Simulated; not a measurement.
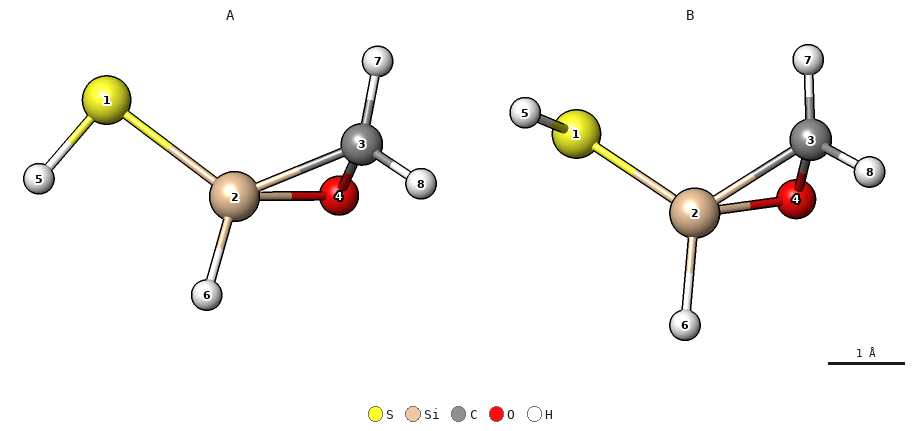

Two geometries of CH$_{4}$OSSi, drawn at one scale. One is the start of a relaxation, the other its converged end. A ball-and-stick model, seen face on.

The calculation used RKS BLYP/STO-3G. (no spin polarisation; force threshold 0.015 eV/Å; at most 40 steps)

> Which geometry has the lower energy?

Structure A is the relaxed one. The run was meant to prepare an end point of a later path (torsion) calculation, from a guessed geometry; whether the relaxed structure still is that end point isn't judged here. Over 14 accepted moves (16 points after the start) the energy falls by 25.2 kcal/mol. Largest force component: 6.8 eV/Å at the start, 0.0046 eV/Å at the end. The line search rejected the trial steps at points 9, 11 of the run, counted from 0. The forces were under the threshold at step 13 (counted from 0), but the run went on from there. H5 moves most after the best rigid fit: 1.07 Å. Largest moves by element: H 1.07 Å, S 0.64 Å, Si 0.22 Å, O 0.18 Å, C 0.17 Å. Some distances before and after: C3–O4 1.377 → 1.539 Å, Si2–O4 1.650 → 1.757 Å, S1–Si2 2.065 → 2.148 Å, C3–H7 1.052 → 1.115 Å. Among the angles between lasting bonds that change: S1–Si2–O4 108.2° → 119.6°, O4–Si2–H6 105.4° → 116.3°, O4–C3–H7 123.9° → 114.2°.

Limits of the set-up: STO-3G is a minimal basis, so the numbers are rough.

The BLYP/STO-3G relaxation behind this (8 atoms in its input) needed 33 s of wall time on one thread of AMD EPYC 7R43 (Zen 3), with a peak memory of 0.15 GiB. Launch command: `dft run input.yaml --threads 1 --pin off --max-ram 2048MiB --backend cpu --events-out ev --progress --plain --runs-dir out`. The host was shared with other jobs. The program was a development build.
